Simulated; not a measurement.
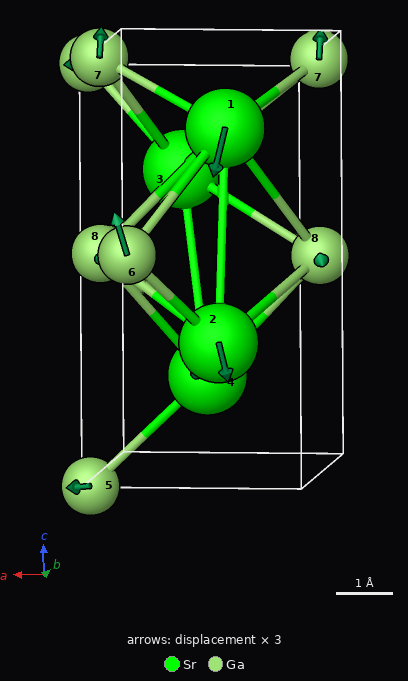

A relaxation of a crystal of SrGa (a generated structure, set up in P1) (coarse preliminary run). The starting structure is drawn; green arrows show the displacements (the part carried along by the change of the cell is left out), 3 times their true length.

Style: ball-and-stick. Shown: the cell of the calculation, from a free direction.

Method: DFT PBE, scalar-relativistic, plane waves, PAW.

The input:
```yaml
crystal:
  lattice:
    - [-0.0389903599, -3.9545904671, -0.0112923098]
    - [-7.8357155406, -0.0779807199, -0.0306228591]
    - [-0.0306228591, -0.0225846196, -7.5907386776]
  atoms:
    - { symbol: Sr, position: [0.4862761905, 0.776335723, 0.7862204143] }
    - { symbol: Sr, position: [0.5191367685, 0.7653188296, 0.2791888056] }
    - { symbol: Sr, position: [0.5790154755, 0.2320791478, 0.7338552404] }
    - { symbol: Sr, position: [0.4683778187, 0.2279862607, 0.2479493651] }
    - { symbol: Ga, position: [-0.0367056332, 0.0151516411, 0.0014406338] }
    - { symbol: Ga, position: [-0.0240364465, -0.0136394877, 0.466185276] }
    - { symbol: Ga, position: [0.005751141, 0.5108501018, -0.0264363193] }
    - { symbol: Ga, position: [0.0021846855, 0.4859177838, 0.5115965841] }
basis:
  ecutwfc: 420
kpoints:
  mp_grid: { grid: [6, 4, 4] }
hamiltonian:
  xc: pbe
scf:
  occupations: { method: gaussian, width: 0.2 }
  lower_state_search: "off"
output:
  forces: true
  stress: true
  eigenvalues: true
relax:
  adjacent_minimum: "off"
  f_tol: 0.025
  max_steps: 60
  cell: { stress_tol: 0.25 }
```

Command:
```bash
dft run input.yaml --threads 1 --pin off --max-ram 3072MiB --backend cpu --events-out ev --progress --plain --runs-dir out
```

What happened in the run?

After 4 accepted moves (5 points after the start) the energy has fallen by 107 meV per atom. The largest force component goes from 1.2 to 0.0031 eV/Å. The pressure goes from 1.73 to −0.04 GPa. At 1 point the geometry stayed and the basis and grid were re-selected for the new cell (energy shift of less than 0.05 meV per atom at most each time). The largest moves relative to the cell, 0.35 Å, are those of Sr1 and Sr3. Sr3 goes roughly along [−3 1 1]. Largest moves by element: Sr 0.35 Å, Ga 0.29 Å. The drawn cell changes as follows: a 3.955 → 3.822 Å (−3.4 %), b 7.836 → 7.897 Å (+0.8 %), c 7.591 → 7.885 Å (+3.9 %), α 89.5° → 90.0°, β 89.7° → 90.0°, γ 88.9° → 90.0°; the volume changes by +1.2 %. Near-neighbour distances that change, for instance: Sr2–Ga6 2.911 → 3.379 Å, Sr3–Ga5 3.034 → 3.383 Å, Sr1–Sr3 4.295 → 3.959 Å, Sr3–Ga6 3.718 → 3.384 Å. Within 0.06 Å the space group is P1 at the start and P4/mmm at the end; at a tighter tolerance small leftover displacements or strains of the cell lower it. Cost: 6.9 min on 1 thread of Arm Neoverse V2, on a shared host, peak memory 0.73 GiB.
